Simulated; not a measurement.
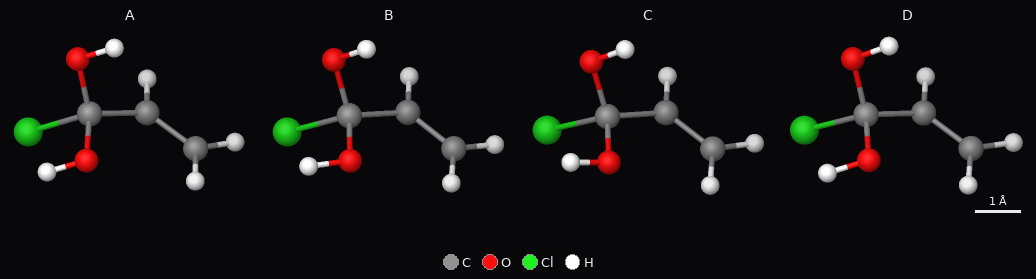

4 geometries from one relaxation of C₃H₅ClO₂, in shuffled order. A ball-and-stick model, seen at a tilt.

The run was meant to prepare an end point of a later path (hydrogen shift) calculation, from a guessed geometry; whether the relaxed structure still is that end point isn't judged here.

The calculation used RKS B3LYP-D4/def2-SVP. (no spin polarisation; force threshold 0.02 eV/Å; at most 50 steps)

Order the frames from highest to lowest energy.

Answer. A, D, B, C. They are steps 0, 2, 3, 14, at +0.412 eV, +0.102 eV, +0.041 eV relative to the last. Over 11 accepted moves (14 points after the start) the energy falls by 0.412 eV. Largest force component: 3.5 eV/Å at the start, 0.0052 eV/Å at the end. The line search rejected the trial steps at points 7, 9, 12 of the run, counted from 0. The atom that moves furthest after the best rigid fit is an H atom (0.44 Å). Largest moves by element: H 0.44 Å, Cl 0.18 Å, O 0.16 Å, C 0.07 Å. Among the contacts that change: C–O 1.440 → 1.372 Å, H–O 0.913 → 0.969 Å, C–Cl 1.798 → 1.848 Å, C–H 1.055 → 1.093 Å. Bond angles that change, for instance: O–C–Cl 103.1° → 109.9°, O–C–Cl 108.3° → 103.6°, C–O–H 103.3° → 107.5°. Among other motions, groups turn about C–O by about 35°. Cost: 37 s on 2 threads of Intel(R) Xeon(R) Platinum 8488C (Sapphire Rapids) (shared host), peak memory 0.28 GiB.
